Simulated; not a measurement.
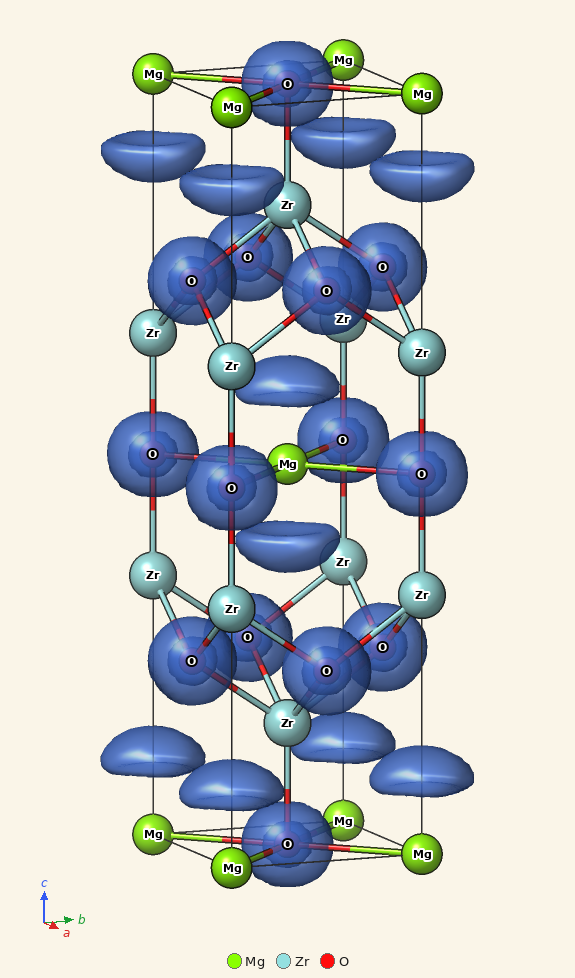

MgZr2O3. Isosurface of the electron localisation function at 0.75 (blue), seen slightly off an axis. Only the valence region is drawn (cores and ρ < 0.01 e/Å³ removed). Sticks mark near contacts.

Space group I4/mmm; a cell that goes back to a database of computed crystals (as listed there, or changed since), not necessarily the ambient phase; a generated structure, not necessarily the stable one.

All numbers below come from an electronic-structure code, DFT PBE, scalar-relativistic, plane waves, PAW.

In a PAW calculation such maps are meaningful between the atoms, not at the nuclei.

Input file:

```
crystal:
  lattice:
    - [-1.7910563946, 1.7910563946, 6.699925133]
    - [1.7910563946, -1.7910563946, 6.699925133]
    - [1.7910563946, 1.7910563946, -6.699925133]
  atoms:
    - { symbol: Mg, position: [0.0, 0.0, 0.0] }
    - { symbol: Zr, position: [0.6595334547, 0.6595334547, 0.0] }
    - { symbol: Zr, position: [0.3404665453, 0.3404665453, 0.0] }
    - { symbol: O, position: [0.75, 0.25, 0.5] }
    - { symbol: O, position: [0.5, 0.5, 0.0] }
    - { symbol: O, position: [0.25, 0.75, 0.5] }
basis:
  ecutwfc: 420
kpoints:
  mp_grid: { grid: [12, 12, 12] }
hamiltonian:
  xc: pbe
scf:
  occupations: { method: gaussian, width: 0.1 }
output:
  forces: true
  stress: true
  eigenvalues: true
  write_density: true
  write_potential: true
  elf: true
  volumetric_format: npy
relax:
  adjacent_minimum: "off"
  f_tol: 0.01
  max_steps: 80
  cell: { stress_tol: 0.05 }
```

Run with:

```sh
dft run input.yaml --threads 1 --pin off --max-ram 2560MiB --backend cpu --events-out ev --progress --plain --runs-dir out
```

Below, planes, directions and counts refer to the conventional cell (a = 3.58 Å, b = 3.58 Å, c = 13.42 Å, α = 90.00°, β = 90.00°, γ = 90.00°).

The fields are those of the relaxed geometry.

Q: Where are the electrons localised?

A: At this value the surface marks out six regions wrapped around O (the valence shell of each) and four pockets between the atoms, centred on no nucleus (multi-centre or interstitial), counted in one cell of 12 atoms. Regions shared between cells count once. Along the contacts the grid gives the following. Zr–O (2.14 Å): the ELF peaks at about 0.85 in the valence shell of O, 0.6 Å from its nucleus, and drops to about 0.20 between the two atoms (no localised pair shows between them). Mg–O (2.53 Å): the ELF is about 0.20 at the midpoint; no shared electron pair shows on this line.

The PBE cell relaxation behind this (6 atoms in its input) needed 2.3 min of wall time on one thread of Intel Xeon at 2.7 GHz, with a peak memory of 0.65 GiB. The host was shared with other jobs. The program was a development build.
